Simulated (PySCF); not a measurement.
# C₅H₃NO: NMR shifts, electronic excitations and K edges in gas and solvents, part 2 of 2

PySCF 2.14.0. Atoms count from 0. The steps go on from the part before.

## Step 8: Excited states and response: B3LYP/def2-SVPD

Job settings and geometry (Å):

```
{"job": {"kind": "uv", "xc": "B3LYP", "basis": "def2-SVPD", "dynamic": true, "nstates": 6, "ntriplets": 0}, "charge": 0, "multiplicity": 1}
N      3.175280    -0.401419    -0.261762
C      2.035298    -0.217337    -0.157529
C      0.637618     0.001661    -0.031710
C     -0.419988    -0.954727    -0.220507
C     -1.571111    -0.269854     0.007768
O     -1.302600     1.017755     0.319591
C      0.022524     1.183314     0.297400
H     -0.312761    -2.002161    -0.489183
H     -2.620675    -0.549867    -0.012598
H      0.407334     2.172817     0.528827
```

Level: TDDFT B3LYP/def2-SVPD, vertical, gas phase, core orbitals frozen in the response.

The log of the run:

```text
coarse grid: 9440 points
cycle   1  E = -321.9144499420  dE =  1.279e+00  |g| = 5.375e-01  |ddm| = 6.680e+00
cycle   2  E = -321.6992113922  dE =  2.152e-01  |g| = 1.129e+00  |ddm| = 2.075e+00
cycle   3  E = -321.9727605592  dE = -2.735e-01  |g| = 1.879e-01  |ddm| = 1.376e+00
cycle   4  E = -321.9799369751  dE = -7.176e-03  |g| = 7.092e-02  |ddm| = 2.810e-01
cycle   5  E = -321.9810309093  dE = -1.094e-03  |g| = 1.299e-02  |ddm| = 1.090e-01
cycle   6  E = -321.9810693884  dE = -3.848e-05  |g| = 3.944e-03  |ddm| = 3.191e-02
cycle   7  E = -321.9810725692  dE = -3.181e-06  |g| = 1.437e-03  |ddm| = 7.790e-03
final grid: 94360 points
cycle   8  E = -322.0447915235  dE = -2.536e-05  |g| = 4.863e-03  |ddm| = 1.045e-01
cycle   9  E = -322.0447837456  dE =  7.778e-06  |g| = 7.681e-03  |ddm| = 1.580e-02
cycle  10  E = -322.0447968018  dE = -1.306e-05  |g| = 1.169e-03  |ddm| = 9.279e-03
cycle  11  E = -322.0447971026  dE = -3.009e-07  |g| = 2.739e-04  |ddm| = 2.084e-03
cycle  12  E = -322.0447971125  dE = -9.903e-09  |g| = 1.811e-04  |ddm| = 4.983e-04
cycle  13  E = -322.0447971195  dE = -6.982e-09  |g| = 5.186e-05  |ddm| = 2.498e-04
cycle  14  E = -322.0447971201  dE = -5.865e-10  |g| = 1.902e-05  |ddm| = 1.021e-04
converged SCF energy = -322.0447971201

Static polarisability (au): isotropic 63.545, principal 39.178 61.412 90.044

Singlet excitations
state   eV       nm        f      main configurations
  1   5.7179    216.8   0.07788   H->L 0.83, H-1->L 0.10
  2   6.1810    200.6   0.02447   H-1->L 0.49, H->L+1 0.36, H->L 0.12
  3   6.4192    193.1   0.00003   H->L+2 0.63, H->L+3 0.23
  4   6.7004    185.0   0.00120   H->L+3 0.51, H->L+2 0.30, H-2->L 0.17
  5   6.7211    184.5   0.00103   H-2->L 0.73, H->L+3 0.21
  6   6.8026    182.3   0.38566   H->L+1 0.46, H-1->L 0.29, H-1->L+1 0.11
```

Run time: 23 s. Hardware: 1 thread of Intel Xeon Platinum 8259CL at 2.50GHz, shared host; peak memory 0.75 GiB.

The orbitals next to the gap, with their largest atomic shares:

```
orbital      eV                      atoms
 HOMO−3  -10.16           N0 80 %, C1 17 %
 HOMO−2   -9.46   N0 47 %, C1 36 %, C2 6 %
 HOMO−1   -8.41  C3 27 %, O5 17 %, N0 16 %
   HOMO   -7.37  C6 26 %, C4 24 %, C2 15 %
   LUMO   -1.36  C6 28 %, O5 16 %, C2 16 %
 LUMO+1   -0.29   C3 30 %, C4 28 %, N0 8 %
 LUMO+2    0.25  N0 25 %, C1 24 %, C6 11 %
```

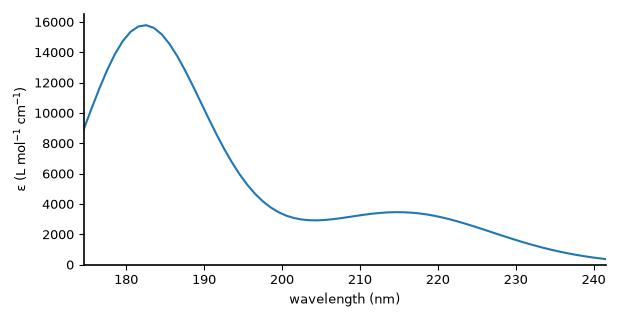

Absorption spectrum: each of the 6 states is a Gaussian band of 0.4 eV half-width at 1/e. Beyond the last state computed it falls off for lack of states.

Further results of this job:

```
           property  computed
  dipole moment (D)      4.06
polarisability (Å³)      9.42
 HOMO–LUMO gap (eV)      6.00
      −ε(HOMO) (eV)      7.37
C6 with itself (au)      1581
```

## Step 9: TDDFT and polarisability: B3LYP/def2-SVPD in acetone

Settings changed since step 8:

```diff
@@ -1,2 +1,2 @@
-{"job": {"kind": "uv", "xc": "B3LYP", "basis": "def2-SVPD", "dynamic": true, "nstates": 6, "ntriplets": 0}, "charge": 0, "multiplicity": 1}
+{"job": {"kind": "uv", "xc": "B3LYP", "basis": "def2-SVPD", "solvent": "acetone", "nstates": 6, "ntriplets": 0}, "charge": 0, "multiplicity": 1}
 N      3.175280    -0.401419    -0.261762
```

Level: TDDFT B3LYP/def2-SVPD, vertical, IEF-PCM acetone (non-equilibrium linear response), core orbitals frozen in the response.

The log of the run:

```text
coarse grid: 9440 points
cycle   1  E = -321.9348303988  dE =  1.259e+00  |g| = 5.111e-01  |ddm| = 6.697e+00
cycle   2  E = -321.7908101890  dE =  1.440e-01  |g| = 9.714e-01  |ddm| = 1.925e+00
cycle   3  E = -321.9862782431  dE = -1.955e-01  |g| = 1.493e-01  |ddm| = 1.188e+00
cycle   4  E = -321.9907914507  dE = -4.513e-03  |g| = 6.196e-02  |ddm| = 2.414e-01
cycle   5  E = -321.9916316837  dE = -8.402e-04  |g| = 1.114e-02  |ddm| = 8.665e-02
cycle   6  E = -321.9916553183  dE = -2.363e-05  |g| = 4.762e-03  |ddm| = 2.297e-02
cycle   7  E = -321.9916596815  dE = -4.363e-06  |g| = 1.664e-03  |ddm| = 7.878e-03
final grid: 94360 points
cycle   8  E = -322.0553283964  dE = -2.421e-05  |g| = 5.589e-03  |ddm| = 1.027e-01
cycle   9  E = -322.0553148714  dE =  1.352e-05  |g| = 9.845e-03  |ddm| = 1.822e-02
cycle  10  E = -322.0553350029  dE = -2.013e-05  |g| = 8.748e-04  |ddm| = 1.175e-02
cycle  11  E = -322.0553351831  dE = -1.802e-07  |g| = 1.235e-04  |ddm| = 1.567e-03
cycle  12  E = -322.0553351859  dE = -2.754e-09  |g| = 6.872e-05  |ddm| = 3.304e-04
cycle  13  E = -322.0553351868  dE = -9.629e-10  |g| = 3.532e-05  |ddm| = 1.308e-04
cycle  14  E = -322.0553351871  dE = -2.592e-10  |g| = 8.719e-06  |ddm| = 5.002e-05
converged SCF energy = -322.0553351871

Static polarisability (au): isotropic 84.874, principal 51.389 81.883 121.351

Singlet excitations
state   eV       nm        f      main configurations
  1   5.4437    227.8   0.08997   H->L 0.90
  2   6.0921    203.5   0.00007   H->L+2 0.93
  3   6.2487    198.4   0.04649   H-1->L 0.59, H->L+1 0.31
  4   6.7160    184.6   0.00251   H->L+3 0.99
  5   6.7284    184.3   0.54367   H->L+1 0.56, H-1->L 0.26, H-1->L+1 0.08
  6   6.9498    178.4   0.00031   H-2->L 0.87
```

It took 18 s on 1 thread of Intel Xeon Platinum 8259CL at 2.50GHz, shared host; peak memory 0.75 GiB.

Key values: HOMO -7.10 eV, LUMO -1.24 eV; lowest singlet 5.44 eV.

## Step 10: Ultraviolet spectrum: B3LYP/def2-SVPD in chloroform

Settings changed since step 9:

```diff
@@ -1,2 +1,2 @@
-{"job": {"kind": "uv", "xc": "B3LYP", "basis": "def2-SVPD", "solvent": "acetone", "nstates": 6, "ntriplets": 0}, "charge": 0, "multiplicity": 1}
+{"job": {"kind": "uv", "xc": "B3LYP", "basis": "def2-SVPD", "solvent": "chloroform", "nstates": 6, "ntriplets": 0}, "charge": 0, "multiplicity": 1}
 N      3.175280    -0.401419    -0.261762
```

Level: TDDFT B3LYP/def2-SVPD, vertical, IEF-PCM chloroform (non-equilibrium linear response), core orbitals frozen in the response.

The log of the run:

```text
coarse grid: 9440 points
cycle   1  E = -321.9304581033  dE =  1.263e+00  |g| = 5.163e-01  |ddm| = 6.693e+00
cycle   2  E = -321.7731811236  dE =  1.573e-01  |g| = 1.004e+00  |ddm| = 1.944e+00
cycle   3  E = -321.9831715179  dE = -2.100e-01  |g| = 1.569e-01  |ddm| = 1.221e+00
cycle   4  E = -321.9881730660  dE = -5.002e-03  |g| = 6.412e-02  |ddm| = 2.497e-01
cycle   5  E = -321.9890732887  dE = -9.002e-04  |g| = 1.142e-02  |ddm| = 9.104e-02
cycle   6  E = -321.9890992801  dE = -2.599e-05  |g| = 4.565e-03  |ddm| = 2.411e-02
cycle   7  E = -321.9891032037  dE = -3.924e-06  |g| = 1.735e-03  |ddm| = 7.815e-03
final grid: 94360 points
cycle   8  E = -322.0527834787  dE = -2.377e-05  |g| = 5.824e-03  |ddm| = 1.030e-01
cycle   9  E = -322.0527680381  dE =  1.544e-05  |g| = 1.040e-02  |ddm| = 1.905e-02
cycle  10  E = -322.0527906308  dE = -2.259e-05  |g| = 9.465e-04  |ddm| = 1.260e-02
cycle  11  E = -322.0527908443  dE = -2.134e-07  |g| = 1.367e-04  |ddm| = 1.729e-03
cycle  12  E = -322.0527908469  dE = -2.635e-09  |g| = 9.261e-05  |ddm| = 3.488e-04
cycle  13  E = -322.0527908486  dE = -1.722e-09  |g| = 4.425e-05  |ddm| = 1.543e-04
cycle  14  E = -322.0527908490  dE = -4.100e-10  |g| = 1.032e-05  |ddm| = 6.335e-05
converged SCF energy = -322.0527908490

Static polarisability (au): isotropic 78.885, principal 47.403 76.079 113.172

Singlet excitations
state   eV       nm        f      main configurations
  1   5.4868    226.0   0.09773   H->L 0.90
  2   6.1762    200.7   0.00010   H->L+2 0.92
  3   6.2254    199.2   0.04084   H-1->L 0.57, H->L+1 0.33
  4   6.7059    184.9   0.56112   H->L+1 0.54, H-1->L 0.28, H-1->L+1 0.08
  5   6.7162    184.6   0.00303   H->L+3 0.99
  6   6.9034    179.6   0.00029   H-2->L 0.92
```

Run time: 19 s. Hardware: 1 thread of Intel Xeon Platinum 8259CL at 2.50GHz, shared host; peak memory 0.77 GiB.

Key values: HOMO -7.16 eV, LUMO -1.25 eV; lowest singlet 5.49 eV.

## Step 11: K-edge absorption: BHandHLYP/aug-pcX-1+pcseg-1

Settings changed since step 10:

```diff
@@ -1,2 +1,2 @@
-{"job": {"kind": "uv", "xc": "B3LYP", "basis": "def2-SVPD", "solvent": "chloroform", "nstates": 6, "ntriplets": 0}, "charge": 0, "multiplicity": 1}
+{"job": {"kind": "xas", "xc": "BHandHLYP", "basis": {"default": "aug-pcX-1", "H": "pcseg-1"}}, "charge": 0, "multiplicity": 1}
 N      3.175280    -0.401419    -0.261762
```

With the program's defaults for keys left out, this is: core-valence-separated TDA BHandHLYP/aug-pcX-1 H:pcseg-1, K edges, non-relativistic, gas phase.

The log of the run:

```text
coarse grid: 9440 points
cycle   1  E = -321.9105045677  dE =  1.588e+00  |g| = 5.653e-01  |ddm| = 5.422e+00
cycle   2  E = -321.8389744186  dE =  7.153e-02  |g| = 8.536e-01  |ddm| = 1.648e+00
cycle   3  E = -321.9868329066  dE = -1.479e-01  |g| = 1.057e-01  |ddm| = 1.100e+00
cycle   4  E = -321.9884577866  dE = -1.625e-03  |g| = 6.625e-02  |ddm| = 1.891e-01
cycle   5  E = -321.9893815904  dE = -9.238e-04  |g| = 5.793e-03  |ddm| = 9.786e-02
cycle   6  E = -321.9893901909  dE = -8.600e-06  |g| = 1.720e-03  |ddm| = 1.654e-02
final grid: 94360 points
cycle   7  E = -322.0420491773  dE = -8.088e-05  |g| = 3.607e-03  |ddm| = 5.590e-02
cycle   8  E = -322.0420483976  dE =  7.797e-07  |g| = 3.783e-03  |ddm| = 1.005e-02
cycle   9  E = -322.0420514123  dE = -3.015e-06  |g| = 7.989e-04  |ddm| = 5.364e-03
cycle  10  E = -322.0420515054  dE = -9.314e-08  |g| = 4.346e-04  |ddm| = 1.321e-03
cycle  11  E = -322.0420515434  dE = -3.795e-08  |g| = 9.597e-05  |ddm| = 5.959e-04
cycle  12  E = -322.0420515455  dE = -2.148e-09  |g| = 2.921e-05  |ddm| = 1.547e-04
cycle  13  E = -322.0420515457  dE = -1.853e-10  |g| = 1.156e-05  |ddm| = 6.510e-05
converged SCF energy = -322.0420515457

C K edge
   eV          f      from atoms
  283.700   0.05552   C3
  283.919   0.04287   C1
  284.028   0.06259   C1
  284.093   0.05881   C6
  284.121   0.05988   C2
  284.438   0.06621   C4
  285.696   0.00182   C3
  286.479   0.01634   C3
  286.984   0.00207   C2
  287.149   0.00271   C2
  287.421   0.00031   C1
  287.451   0.00867   C1
  287.458   0.01338   C3
  287.584   0.02773   C4
  287.640   0.00170   C4
  287.676   0.00801   C2
  287.733   0.00367   C3
  287.804   0.00213   C3
  287.983   0.00228   C3
  287.999   0.02390   C6
  288.266   0.00371   C3
  288.344   0.01596   C2
  288.353   0.02189   C4
  288.415   0.00082   C3

N K edge
   eV          f      from atoms
  397.108   0.06489   N0
  397.118   0.05701   N0
  401.151   0.00013   N0
  401.688   0.00175   N0
  402.218   0.00023   N0
  402.300   0.00054   N0
  402.396   0.00143   N0
  402.846   0.00173   N0

O K edge
   eV          f      from atoms
  532.700   0.03371   O5
  536.138   0.00014   O5
  536.147   0.00041   O5
  536.829   0.00873   O5
  536.869   0.03179   O5
  537.268   0.00874   O5
  537.476   0.00236   O5
  537.575   0.00001   O5
```

Run time: 30 s. Hardware: 1 thread of Intel Xeon Platinum 8259CL at 2.50GHz, shared host; peak memory 1 GiB.

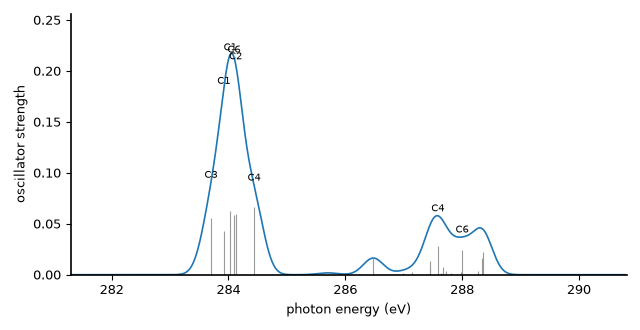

The C K edge. Lines are broadened to a width of 0.40 eV (Gaussian).

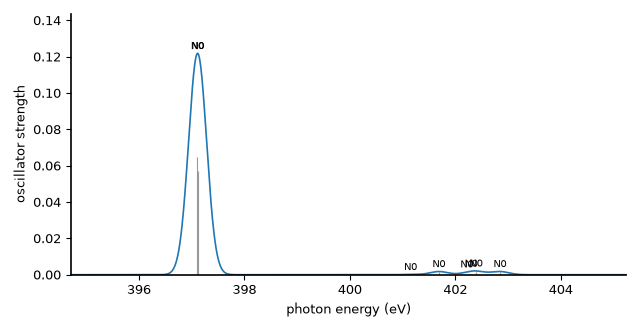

The N K edge. Lines are broadened to a width of 0.40 eV (Gaussian).

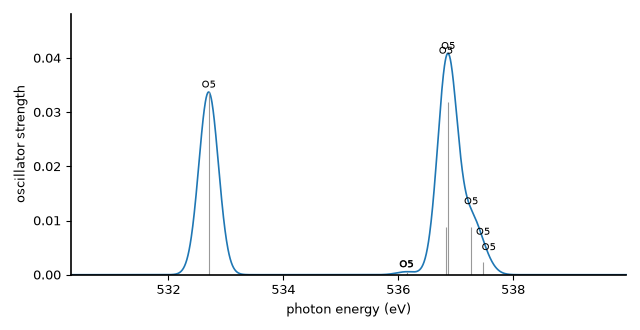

The O K edge. Lines are broadened to a width of 0.40 eV (Gaussian).

## Step 12: Side by side: NMR shifts

Shifts (ppm) of some atoms, chosen among heavy atoms and hydrogens apart, with basis size and wall time:

```
                             run     C6     C1     C2    H9    H7     N0     O5  functions  time
        PBE0/pcSseg-1 in acetone  159.7  123.7  101.9  8.20  7.05  307.7  323.8        134  16 s
     PBE0/pcSseg-1 in chloroform  158.4  122.2  102.5  8.10  6.99  312.4  321.2        134  13 s
PBE0/pcSseg-1 in tetrahydrofuran  159.0  122.9  102.2  8.14  7.02  310.2  322.4        134  13 s
     WP04/pcSseg-1 in chloroform  159.5  118.5  104.1  7.90  6.78  298.3  307.7        134  14 s
  wB97X-D/pcSseg-1 in chloroform  160.2  122.7  103.4  8.11  7.00  308.9  314.9        134  17 s
```

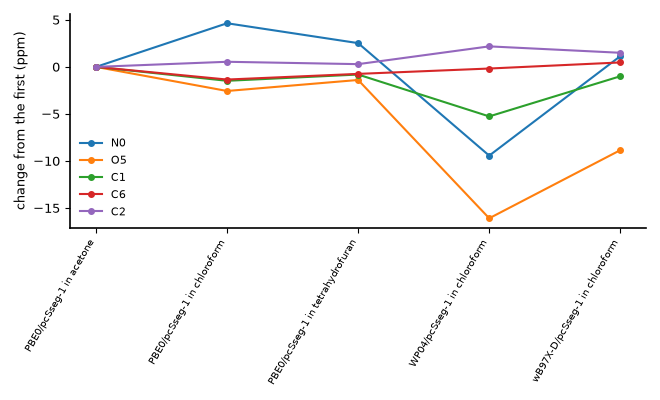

How five of the tabulated atoms move from run to run.

## Step 13: Run by run: electronic excitations

Excitations and ground-state properties, with basis size and wall time:

```
                          run  lowest singlet (eV)  brightest (eV)      f  gap (eV)  α (Å³)  μ (D)  functions  time
              B3LYP/def2-SVPD                 5.72            6.80  0.386      6.00    9.42   4.06        167  23 s
   B3LYP/def2-SVPD in acetone                 5.44            6.73  0.544      5.87   12.58   5.26        167  18 s
B3LYP/def2-SVPD in chloroform                 5.49            6.71  0.561      5.91   11.69   4.98        167  19 s
```

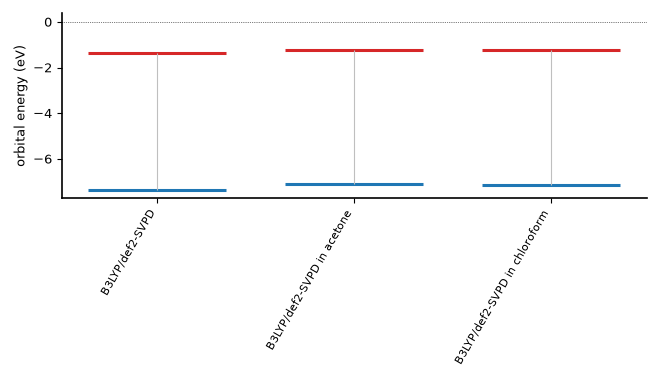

HOMO (blue) and LUMO (red) run by run.

The continuum's effect on the ground state:

```
   solvent      ε  polarisation energy (Eh)  μ (D)
chloroform   4.71                   -0.0092   4.98
   acetone  20.49                   -0.0127   5.26
```

## Step 14: What came out

The summary covers parts 1 to 2.

| quantity | value |
| --- | --- |
| point group | Cs |
| rotational constants (main isotopes) | 9.37, 1.94, 1.61 GHz |
| 13C shifts against TMS (PBE0/pcSseg-1, acetone) | 159.7, 150.2, 123.7, 120.1, 101.9 ppm |
| 1H shifts against TMS (PBE0/pcSseg-1, acetone) | 8.20, 7.73, 7.05 ppm |
| 15N shifts against NH3 (PBE0/pcSseg-1, acetone) | 307.7 ppm |
| 17O shifts against H2O (PBE0/pcSseg-1, acetone) | 323.8 ppm |
| lowest singlet (B3LYP/def2-SVPD) | 5.72 eV (217 nm), f = 0.078 |
| brightest single state of those computed | state 6, 6.80 eV, f = 0.386 |
| C K edge | first line 283.70 eV, strongest 284.44 eV (f = 0.066) |
| N K edge | first line 397.11 eV, strongest 397.11 eV (f = 0.065) |
| O K edge | first line 532.70 eV, strongest 532.70 eV (f = 0.034) |
| range of the shift of N0 (PBE0/pcSseg-1 runs) | 307.7 to 312.4 ppm |
| range of the lowest singlet | 5.44 to 5.72 eV |

What this shows: Relaxing lowered the energy by 0.122 eV in 7 steps; the close pair that moved most is C2–C3, from 1.384 to 1.438 Å. No frequency check was run at this level, so the end point may be a saddle. NICS(1)zz of -26 ppm above the planar ring from C2 marks a diatropic (aromatic) ring current. The first singlet state (HOMO→LUMO 0.83, HOMO−1→LUMO 0.10) lies at 5.72 eV and is bright; of the 6 states computed, the strongest absorption comes from state 6 at 6.80 eV (the last computed, so partners may be missing). At the N edge the strongest single line lifts a 1s electron of N0 into several orbitals, led by LUMO+8 (weight 0.43), and it is the first line. Absolute edge energies from this method are off by several eV; spacings are better. The lowest singlet runs from 5.44 eV (B3LYP/def2-SVPD in acetone) to 5.72 eV (B3LYP/def2-SVPD), while the orbital gap spans 5.87 to 6.00 eV. The lowest state need not be the same one in every run. The continuum holds electrostatics alone: no hydrogen bonds to the solvent, and the gas-phase geometry is kept.
